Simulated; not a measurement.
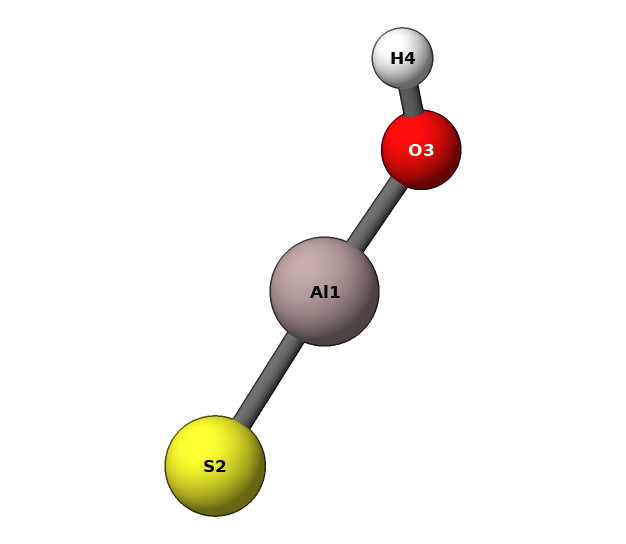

The questions are on Mulliken charges. Computed geometry: PBE0-D4/def2-TZVP optimisation. Level of theory: RKS PBE0-D4/def2-TZVP.

Give the Mulliken charges atom by atom.

```json
{"atom": "Al1", "value (e)": "0.50"}
{"atom": "S2", "value (e)": "−0.32"}
{"atom": "O3", "value (e)": "−0.52"}
{"atom": "H4", "value (e)": "0.34"}
```

Mulliken values depend strongly on the basis set and can even reverse the polarity of a bond.

The PBE0-D4/def2-TZVP vibrational analysis behind this (4 atoms in its input) took 10 s on 4 threads of Arm Neoverse V1. The host was shared, and the program was a development build.
